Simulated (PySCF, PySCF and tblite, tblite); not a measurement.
# C₇H₅F₃Se: telling isomers apart by computed NMR, part 3 of 4

PySCF and tblite. Atoms count from 0. The steps go on from the part before.

### 14 GFN2-xTB relaxation, isomer D, conformer 1

What the job is given:

```
{"job": {"xc": "GFN2-xTB", "basis": "xTB", "kind": "relax"}, "charge": 0, "multiplicity": 1}
C     -1.037800     1.841800     0.611700
C     -0.198600     0.895000     0.237100
C      1.268200     0.969000     0.312600
C      1.735800    -0.170400    -0.150800
Se     3.596500    -0.615300    -0.268600
C      0.629700    -1.064400    -0.522100
C     -0.513300    -0.430200    -0.293900
C     -1.881800    -0.983300    -0.535000
F     -2.548900    -0.183700    -1.441200
F     -1.823000    -2.272400    -1.049200
F     -2.596700    -1.022400     0.647200
H     -0.683400     2.784200     0.999700
H     -2.119900     1.696900     0.541500
H      1.854300     1.808900     0.655100
H      3.575400    -1.181500     1.149900
H      0.736100    -2.063400    -0.905400
```

What it wrote:

```text
step      E/eV     max force
  0    -948.01424    1.895
  1    -948.16642    1.303
  2    -948.24218    0.702
  3    -948.26716    0.303
  4    -948.27366    0.165
  5    -948.27798    0.217
  6    -948.28189    0.207
  7    -948.28480    0.115
  8    -948.28671    0.108
  9    -948.28806    0.100
 10    -948.28921    0.089
 11    -948.29023    0.081
 12    -948.29131    0.082
 13    -948.29237    0.073
 14    -948.29308    0.052
 15    -948.29343    0.050
 16    -948.29363    0.044
 17    -948.29379    0.036
 18    -948.29379    0.036
 19    -948.29387    0.028
 20    -948.29404    0.032
 21    -948.29415    0.042
 22    -948.29440    0.055
 23    -948.29468    0.050
 24    -948.29501    0.047
 25    -948.29529    0.047
 26    -948.29558    0.050
 27    -948.29588    0.050
 28    -948.29618    0.054
 29    -948.29646    0.051
 30    -948.29675    0.048
 31    -948.29710    0.054
 32    -948.29750    0.050
 33    -948.29793    0.054
 34    -948.29849    0.067
 35    -948.29927    0.098
 36    -948.30024    0.110
 37    -948.30129    0.104
 38    -948.30242    0.090
 39    -948.30394    0.138
 40    -948.30694    0.224
 41    -948.31228    0.356
 42    -948.31306    0.568
 43    -948.30139    0.686
 44    -948.32550    0.367
 45    -948.33886    0.260
 46    -948.34440    0.209
 47    -948.35472    0.508
 48    -948.36431    0.267
 49    -948.37219    0.272
 50    -948.39550    0.499
 51    -948.40661    0.155
 52    -948.41178    0.171
 53    -948.41704    0.231
 54    -948.42132    0.247
 55    -948.42466    0.242
 56    -948.42813    0.211
 57    -948.43283    0.190
 58    -948.43783    0.157
 59    -948.44209    0.141
 60    -948.44547    0.139
 61    -948.44720    0.217
 62    -948.45021    0.130
 63    -948.45182    0.087
 64    -948.45359    0.078
 65    -948.45427    0.075
 66    -948.45556    0.070
 67    -948.45612    0.068
 68    -948.45662    0.052
 69    -948.45707    0.051
 70    -948.45762    0.054
 71    -948.45814    0.052
 72    -948.45868    0.055
 73    -948.45924    0.065
 74    -948.45974    0.055
 75    -948.46011    0.049
 76    -948.46035    0.052
 77    -948.46059    0.047
 78    -948.46101    0.058
 79    -948.46152    0.052
 80    -948.46202    0.046
 81    -948.46237    0.058
 82    -948.46268    0.063
 83    -948.46300    0.057
 84    -948.46337    0.043
 85    -948.46372    0.031
 86    -948.46399    0.034
 87    -948.46418    0.035
 88    -948.46431    0.025
 89    -948.46441    0.030
 90    -948.46448    0.018
 91    -948.46455    0.018
 92    -948.46458    0.015
 93    -948.46461    0.014
 94    -948.46464    0.013
 95    -948.46467    0.012
 96    -948.46469    0.012
 97    -948.46472    0.014
 98    -948.46473    0.013
 99    -948.46475    0.012
100    -948.46476    0.007
101    -948.46476    0.005
102    -948.46477    0.006
103    -948.46477    0.007
104    -948.46478    0.008
105    -948.46479    0.007
106    -948.46480    0.007
107    -948.46480    0.006
108    -948.46482    0.009
109    -948.46483    0.011
110    -948.46486    0.013
111    -948.46489    0.013
112    -948.46492    0.009
113    -948.46494    0.011
114    -948.46495    0.009
115    -948.46497    0.009
116    -948.46498    0.008
117    -948.46499    0.009
118    -948.46500    0.007
119    -948.46501    0.006
120    -948.46502    0.006
121    -948.46502    0.006
122    -948.46503    0.008
123    -948.46504    0.010
124    -948.46506    0.009
125    -948.46508    0.012
126    -948.46510    0.013
127    -948.46512    0.013
128    -948.46514    0.014
129    -948.46515    0.009
130    -948.46516    0.005
131    -948.46516    0.004
```

Gain 0.451 eV; displacement 0.47 Å root mean square.

### 15 Shieldings, isomer D, conformer 1: KT2/pcSseg-1 in acetonitrile

What the job is given:

```
{"job": {"xc": "KT2", "basis": "pcSseg-1", "solvent": "acetonitrile", "kind": "nmr", "pop": false}, "charge": 0, "multiplicity": 1}
C     -1.155528     1.909069     0.469836
C     -0.222611     0.968941     0.275941
C      1.211001     1.089277     0.462563
C      1.782752    -0.099640     0.153727
Se     3.616371    -0.529940     0.211090
C      0.748036    -1.040235    -0.245229
C     -0.441912    -0.411724    -0.174228
C     -1.775302    -0.984845    -0.490330
F     -2.406456    -0.319394    -1.478669
F     -1.703894    -2.265042    -0.881446
F     -2.617758    -0.954366     0.562015
H     -0.884921     2.896417     0.803633
H     -2.201829     1.719011     0.301975
H      1.703699     1.984255     0.791520
H      3.414843    -1.893980    -0.231996
H      0.925913    -2.058861    -0.541813
```

What it wrote:

```text
coarse grid: 71856 points
cycle   1  E = -2988.3704062955  dE =  8.698e-01  |g| = 1.167e+00  |ddm| = 4.595e+00
cycle   2  E = -2987.9015294877  dE =  4.689e-01  |g| = 1.998e+00  |ddm| = 2.266e+00
cycle   3  E = -2988.5615102929  dE = -6.600e-01  |g| = 2.431e-01  |ddm| = 1.696e+00
cycle   4  E = -2988.5671902015  dE = -5.680e-03  |g| = 1.906e-01  |ddm| = 4.536e-01
cycle   5  E = -2988.5768536866  dE = -9.663e-03  |g| = 3.891e-02  |ddm| = 2.114e-01
cycle   6  E = -2988.5771993530  dE = -3.457e-04  |g| = 1.345e-02  |ddm| = 4.751e-02
cycle   7  E = -2988.5772336990  dE = -3.435e-05  |g| = 7.400e-03  |ddm| = 1.927e-02
cycle   8  E = -2988.5772485580  dE = -1.486e-05  |g| = 1.955e-03  |ddm| = 8.949e-03
cycle   9  E = -2988.5772496805  dE = -1.123e-06  |g| = 4.746e-04  |ddm| = 2.753e-03
final grid: 153208 points
cycle  10  E = -2988.5772753035  dE = -3.470e-08  |g| = 6.736e-04  |ddm| = 4.007e-03
cycle  11  E = -2988.5772749533  dE =  3.501e-07  |g| = 1.300e-03  |ddm| = 1.909e-03
cycle  12  E = -2988.5772753486  dE = -3.952e-07  |g| = 3.544e-04  |ddm| = 1.572e-03
cycle  13  E = -2988.5772753829  dE = -3.439e-08  |g| = 4.796e-05  |ddm| = 3.537e-04
cycle  14  E = -2988.5772753834  dE = -4.679e-10  |g| = 8.005e-06  |ddm| = 4.836e-05
converged SCF energy = -2988.5772753834

GIAO shielding tensors (ppm)
atom      isotropic    diamagn.    paramagn.     s11        s22        s33       span
  0 C       61.911     253.168    -191.256    -15.107     35.590    165.251    180.358
  1 C       41.925     255.272    -213.347    -47.148     37.627    135.296    182.444
  2 C       66.884     248.500    -181.616    -19.634     80.842    139.443    159.077
  3 C       49.669     263.826    -214.157    -24.110     42.845    130.271    154.381
  4 Se    1706.308    2999.253   -1292.945   1272.918   1611.311   2234.695    961.778
  5 C       49.541     249.183    -199.642    -25.666     52.755    121.533    147.200
  6 C       63.849     266.009    -202.159    -10.711     74.776    127.483    138.194
  7 C       53.663     241.663    -188.000     49.544     51.083     60.363     10.819
  8 F      219.192     476.559    -257.367    135.962    209.020    312.595    176.633
  9 F      245.388     474.891    -229.503    171.486    219.463    345.214    173.728
 10 F      219.149     476.557    -257.408    135.833    209.027    312.587    176.755
 11 H       25.248      28.458      -3.210     23.260     23.859     28.625      5.365
 12 H       25.153      30.474      -5.321     22.677     23.189     29.594      6.917
 13 H       25.119      32.606      -7.486     22.479     24.201     28.678      6.199
 14 H       27.488      28.101      -0.614     18.358     25.216     38.890     20.532
 15 H       24.782      34.026      -9.245     21.463     22.876     30.005      8.542
```

It took 28 s on 1 thread of Arm Neoverse V2, shared host; peak memory 1.2 GiB.

This run: HOMO -5.32 eV, LUMO -3.19 eV; dipole 2.34 D.

### 16 Single-point energy, isomer D, conformer 1: PBE0/def2-SVP in acetonitrile

The job, as its differences from that of step 15:

```diff
@@ -1,2 +1,2 @@
-{"job": {"xc": "KT2", "basis": "pcSseg-1", "solvent": "acetonitrile", "kind": "nmr", "pop": false}, "charge": 0, "multiplicity": 1}
+{"job": {"xc": "PBE0", "basis": "def2-SVP", "solvent": "acetonitrile", "kind": "sp"}, "charge": 0, "multiplicity": 1}
 C     -1.155528     1.909069     0.469836
```

What it wrote:

```text
coarse grid: 71856 points
cycle   1  E = -2969.0515530564  dE =  1.081e+00  |g| = 9.134e-01  |ddm| = 4.990e+00
cycle   2  E = -2968.9109308553  dE =  1.406e-01  |g| = 1.311e+00  |ddm| = 1.836e+00
cycle   3  E = -2969.2035054394  dE = -2.926e-01  |g| = 8.661e-02  |ddm| = 1.150e+00
cycle   4  E = -2969.2046917207  dE = -1.186e-03  |g| = 5.416e-02  |ddm| = 1.474e-01
cycle   5  E = -2969.2054019418  dE = -7.102e-04  |g| = 1.176e-02  |ddm| = 6.215e-02
cycle   6  E = -2969.2054330530  dE = -3.111e-05  |g| = 4.314e-03  |ddm| = 1.640e-02
cycle   7  E = -2969.2054376669  dE = -4.614e-06  |g| = 1.470e-03  |ddm| = 5.910e-03
final grid: 153208 points
cycle   8  E = -2969.2054563199  dE =  9.979e-07  |g| = 2.424e-03  |ddm| = 4.455e-03
cycle   9  E = -2969.2054526196  dE =  3.700e-06  |g| = 4.410e-03  |ddm| = 7.095e-03
cycle  10  E = -2969.2054579020  dE = -5.282e-06  |g| = 2.498e-04  |ddm| = 4.622e-03
cycle  11  E = -2969.2054579170  dE = -1.505e-08  |g| = 3.373e-05  |ddm| = 2.656e-04
cycle  12  E = -2969.2054579173  dE = -2.738e-10  |g| = 1.407e-05  |ddm| = 4.481e-05
converged SCF energy = -2969.2054579173
```

Wall time 15 s (1 thread of Arm Neoverse V2, shared host); peak memory 0.94 GiB.

Key values: HOMO -6.19 eV, LUMO -2.35 eV; dipole 1.97 D.

### 17 The ensemble, isomer D: properties at KT2/pcSseg-1 in acetonitrile

What the job is given:

```
{"job": {"study": "conf", "smiles": "C=C1C=C([SeH])C=C1C(F)(F)F", "search": {"seed": 2086, "n_embed": 60, "ff_keep": 14, "window": 2.5, "nmax": 2, "temps": [250, 298.15, 350], "t_ref": 298.15, "order": 0.002}, "level": {"nmr": {"xc": "KT2", "basis": "pcSseg-1", "solvent": "acetonitrile"}, "sp": {"xc": "PBE0", "basis": "def2-SVP", "solvent": "acetonitrile"}}, "kind": "conf"}, "charge": 0, "multiplicity": 1}
C     -1.155528     1.909069     0.469836
C     -0.222611     0.968941     0.275941
C      1.211001     1.089277     0.462563
C      1.782752    -0.099640     0.153727
Se     3.616371    -0.529940     0.211090
C      0.748036    -1.040235    -0.245229
C     -0.441912    -0.411724    -0.174228
C     -1.775302    -0.984845    -0.490330
F     -2.406456    -0.319394    -1.478669
F     -1.703894    -2.265042    -0.881446
F     -2.617758    -0.954366     0.562015
H     -0.884921     2.896417     0.803633
H     -2.201829     1.719011     0.301975
H      1.703699     1.984255     0.791520
H      3.414843    -1.893980    -0.231996
H      0.925913    -2.058861    -0.541813
```

What it wrote:

```text
conformer  sym    E(xTB)   E(DFT)   G(298.15 K)  weight  dipole/D
    1     Cs      0.000    0.000    0.000   1.0000    1.969

mean shielding (ppm) by class
class atoms           250 K   298.15 K      350 K
  0 C  0             61.911     61.911     61.911
  1 C  1             41.925     41.925     41.925
  2 C  2             66.884     66.884     66.884
  3 C  3             49.669     49.669     49.669
  4 Se 4           1706.308   1706.308   1706.308
  5 C  5             49.541     49.541     49.541
  6 C  6             63.849     63.849     63.849
  7 C  7             53.663     53.663     53.663
  8 F  8,9,10        227.91     227.91     227.91
  9 H  11            25.248     25.248     25.248
 10 H  12            25.154     25.154     25.154
 11 H  13            25.119     25.119     25.119
 12 H  14            27.488     27.488     27.488
 13 H  15            24.782     24.782     24.782
```

The search (ETKDG and KDG, UFF, GFN2-xTB) embedded 60 structures, kept 1 distinct ones after the force field and 1 after xTB; 1 was carried on (window 2.5 kcal/mol at the search's own energies). Energies: PBE0/def2-SVP in acetonitrile with D3(BJ).

The conformers at 298 K:

```csv
no.,group,mirror pair,ΔE xTB,ΔE DFT,ΔG,weight (%),μ (D),C2–C3–Se4–H14 (°),"A, B, C (GHz)"
1,Cs,no,0.00,0.00,0.00,100.0,1.97,180,"1.79, 0.36, 0.31"
```

Energies in kcal/mol. ΔG holds xTB vibrations and rotation, symmetry numbers and mirror pairs.

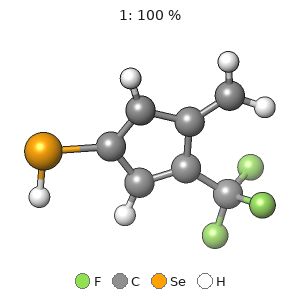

The one conformer.

Shifts against references run at the same level (¹H TMS 31.60, ¹³C TMS 186.5 ppm of shielding), by class of atoms, at 298 K:

```csv
atoms,environment,average
C1,fully substituted alkene carbon,144.5
C5,alkene CH,136.9
C3,fully substituted alkene carbon,136.8
C7,CF3 carbon,132.8
C0,terminal =CH2 carbon,124.5
C6,fully substituted alkene carbon,122.6
C2,alkene CH,119.6
H15,hydrogen on an alkene CH,6.82
H13,hydrogen on an alkene CH,6.48
H12,hydrogen on a terminal =CH2 carbon,6.44
H11,hydrogen on a terminal =CH2 carbon,6.35
H14,hydrogen on a selenium bonded to C,4.11
Se4,"selenium bonded to C, H",1706 (σ)
"F8, F9, F10",fluorine of a CF3 group,227.9 (σ)
```

Effective distances for nuclear Overhauser effects, ⟨r⁻⁶⟩^(−1/6) over all pairs of two classes (Å): H11···H12 1.84; H14···H15 2.51; H11···H13 2.74; H12···H13 3.95.

### 18 GFN2-xTB relaxation, isomer E, conformer 1

What the job is given:

```
{"job": {"xc": "GFN2-xTB", "basis": "xTB", "kind": "relax"}, "charge": 0, "multiplicity": 1}
F     -1.795600     1.456100    -1.018900
C     -0.893400     1.730000    -0.027600
F     -1.513900     1.739800     1.213100
F     -0.352800     2.988900    -0.254200
C      0.187200     0.670700    -0.011800
C      1.474300     0.928200    -0.225400
C      2.241700    -0.310800    -0.156700
C      1.420100    -1.311600     0.095800
C      0.063900    -0.786800     0.195900
C     -1.018400    -1.551200     0.440600
Se    -2.830500    -0.931900     0.575600
H      1.902900     1.902200    -0.408400
H      3.306100    -0.407800    -0.269200
H      1.712500    -2.353800     0.191400
H     -0.875500    -2.607400     0.565800
H     -3.036100    -1.145600    -0.917400
```

What it wrote:

```text
step      E/eV     max force
  0    -947.95829    1.907
  1    -948.09845    1.247
  2    -948.19294    0.726
  3    -948.21672    0.334
  4    -948.22341    0.224
  5    -948.23057    0.217
  6    -948.23475    0.163
  7    -948.23816    0.123
  8    -948.23975    0.104
  9    -948.24049    0.060
 10    -948.24100    0.057
 11    -948.24154    0.069
 12    -948.24207    0.058
 13    -948.24252    0.062
 14    -948.24295    0.062
 15    -948.24338    0.076
 16    -948.24377    0.070
 17    -948.24410    0.058
 18    -948.24444    0.050
 19    -948.24489    0.074
 20    -948.24556    0.104
 21    -948.24657    0.119
 22    -948.24803    0.139
 23    -948.24994    0.209
 24    -948.25240    0.312
 25    -948.25846    0.453
 26    -948.27020    0.562
 27    -948.26996    1.339
 28    -948.32393    0.831
 29    -948.35972    0.553
 30    -948.41741    0.642
 31    -948.45392    0.483
 32    -948.46804    0.463
 33    -948.48469    0.207
 34    -948.49004    0.212
 35    -948.50205    0.199
 36    -948.50784    0.200
 37    -948.51510    0.227
 38    -948.52211    0.246
 39    -948.53157    0.281
 40    -948.53941    0.253
 41    -948.54684    0.205
 42    -948.55310    0.231
 43    -948.56149    0.184
 44    -948.56778    0.176
 45    -948.57212    0.142
 46    -948.57516    0.140
 47    -948.57849    0.143
 48    -948.58214    0.167
 49    -948.58653    0.183
 50    -948.59087    0.165
 51    -948.59518    0.122
 52    -948.59825    0.125
 53    -948.60058    0.112
 54    -948.60257    0.090
 55    -948.60394    0.072
 56    -948.60459    0.047
 57    -948.60493    0.042
 58    -948.60522    0.045
 59    -948.60548    0.038
 60    -948.60548    0.038
 61    -948.60556    0.029
 62    -948.60569    0.021
 63    -948.60575    0.023
 64    -948.60589    0.030
 65    -948.60601    0.034
 66    -948.60616    0.029
 67    -948.60632    0.033
 68    -948.60653    0.035
 69    -948.60676    0.038
 70    -948.60699    0.043
 71    -948.60718    0.045
 72    -948.60736    0.035
 73    -948.60750    0.029
 74    -948.60763    0.031
 75    -948.60776    0.032
 76    -948.60792    0.033
 77    -948.60811    0.034
 78    -948.60834    0.035
 79    -948.60860    0.040
 80    -948.60888    0.047
 81    -948.60918    0.058
 82    -948.60949    0.047
 83    -948.60978    0.039
 84    -948.61003    0.038
 85    -948.61025    0.037
 86    -948.61045    0.036
 87    -948.61063    0.029
 88    -948.61082    0.042
 89    -948.61105    0.051
 90    -948.61134    0.048
 91    -948.61161    0.034
 92    -948.61181    0.030
 93    -948.61196    0.029
 94    -948.61213    0.033
 95    -948.61231    0.033
 96    -948.61247    0.028
 97    -948.61260    0.022
 98    -948.61268    0.020
 99    -948.61274    0.020
100    -948.61279    0.017
101    -948.61283    0.016
102    -948.61289    0.020
103    -948.61299    0.025
104    -948.61308    0.026
105    -948.61316    0.020
106    -948.61322    0.016
107    -948.61326    0.015
108    -948.61329    0.011
109    -948.61331    0.013
110    -948.61333    0.015
111    -948.61335    0.012
112    -948.61336    0.008
113    -948.61337    0.007
114    -948.61338    0.010
115    -948.61340    0.014
116    -948.61341    0.014
117    -948.61342    0.010
118    -948.61343    0.008
119    -948.61344    0.010
120    -948.61345    0.009
121    -948.61346    0.007
122    -948.61346    0.005
123    -948.61347    0.005
124    -948.61347    0.005
125    -948.61347    0.005
126    -948.61347    0.003
```

The energy fell by 0.655 eV, and the atoms moved 0.44 Å (root mean square).

### 19 Shieldings, isomer E, conformer 1: KT2/pcSseg-1 in acetonitrile

What the job is given:

```
{"job": {"xc": "KT2", "basis": "pcSseg-1", "solvent": "acetonitrile", "kind": "nmr", "pop": false}, "charge": 0, "multiplicity": 1}
F     -1.782344     1.340783    -1.205902
C     -0.909848     1.605756    -0.198645
F     -1.685504     1.657715     0.915755
F     -0.476259     2.852056    -0.404339
C      0.185276     0.619776    -0.101376
C      1.507885     0.925007    -0.206460
C      2.275462    -0.279367    -0.063895
C      1.426379    -1.312627     0.127716
C      0.060947    -0.812651     0.116591
C     -0.994145    -1.646797     0.290157
Se    -2.831258    -1.446570     0.347835
H      1.916352     1.905091    -0.369357
H      3.347187    -0.320953    -0.106923
H      1.675787    -2.346895     0.269215
H     -0.752101    -2.696674     0.434497
H     -2.971416    -0.034707     0.143720
```

What it wrote:

```text
coarse grid: 71856 points
cycle   1  E = -2988.3587529585  dE =  9.208e-01  |g| = 1.191e+00  |ddm| = 4.346e+00
cycle   2  E = -2987.7791326118  dE =  5.796e-01  |g| = 2.100e+00  |ddm| = 2.422e+00
cycle   3  E = -2988.5564737760  dE = -7.773e-01  |g| = 3.031e-01  |ddm| = 1.859e+00
cycle   4  E = -2988.5671867243  dE = -1.071e-02  |g| = 2.318e-01  |ddm| = 5.126e-01
cycle   5  E = -2988.5818948160  dE = -1.471e-02  |g| = 4.852e-02  |ddm| = 2.447e-01
cycle   6  E = -2988.5824574469  dE = -5.626e-04  |g| = 1.703e-02  |ddm| = 6.545e-02
cycle   7  E = -2988.5825274904  dE = -7.004e-05  |g| = 6.576e-03  |ddm| = 2.286e-02
cycle   8  E = -2988.5825383101  dE = -1.082e-05  |g| = 1.504e-03  |ddm| = 6.816e-03
cycle   9  E = -2988.5825388347  dE = -5.247e-07  |g| = 4.353e-04  |ddm| = 1.751e-03
final grid: 153208 points
cycle  10  E = -2988.5827237828  dE = -3.367e-08  |g| = 6.776e-04  |ddm| = 4.183e-03
cycle  11  E = -2988.5827235814  dE =  2.014e-07  |g| = 1.220e-03  |ddm| = 1.681e-03
cycle  12  E = -2988.5827238571  dE = -2.757e-07  |g| = 1.701e-04  |ddm| = 1.171e-03
cycle  13  E = -2988.5827238626  dE = -5.532e-09  |g| = 4.356e-05  |ddm| = 1.735e-04
cycle  14  E = -2988.5827238631  dE = -4.884e-10  |g| = 1.013e-05  |ddm| = 4.926e-05
converged SCF energy = -2988.5827238631

GIAO shielding tensors (ppm)
atom      isotropic    diamagn.    paramagn.     s11        s22        s33       span
  0 F      213.636     477.924    -264.288    120.754    212.042    308.110    187.356
  1 C       51.437     241.668    -190.231     45.168     49.908     59.235     14.067
  2 F      213.526     477.918    -264.392    120.551    212.084    307.944    187.393
  3 F      246.698     473.939    -227.241    173.597    229.181    337.315    163.718
  4 C       72.501     262.827    -190.326      0.521     81.874    135.108    134.587
  5 C       52.216     246.863    -194.647    -29.570     40.820    145.398    174.969
  6 C       67.219     253.113    -185.894    -13.297     61.080    153.873    167.169
  7 C       60.198     249.022    -188.824    -20.402     68.125    132.871    153.274
  8 C       47.903     251.647    -203.744    -32.191     37.308    138.592    170.784
  9 C       36.202     254.889    -218.687    -66.523     26.287    148.842    215.365
 10 Se    1604.442    3001.484   -1397.042   1093.545   1703.298   2016.483    922.938
 11 H       24.390      32.030      -7.639     22.095     22.883     28.193      6.098
 12 H       25.147      30.582      -5.435     23.285     25.169     26.986      3.701
 13 H       25.225      31.641      -6.416     23.238     25.720     26.716      3.479
 14 H       23.658      29.735      -6.078     19.117     21.922     29.933     10.816
 15 H       25.606      29.657      -4.052     15.295     23.207     38.316     23.021
```

Wall time 28 s (1 thread of Arm Neoverse V2, shared host); peak memory 1.2 GiB.

In short: HOMO -5.75 eV, LUMO -3.10 eV; dipole 2.78 D.

(Continued in part 4 of 4.)
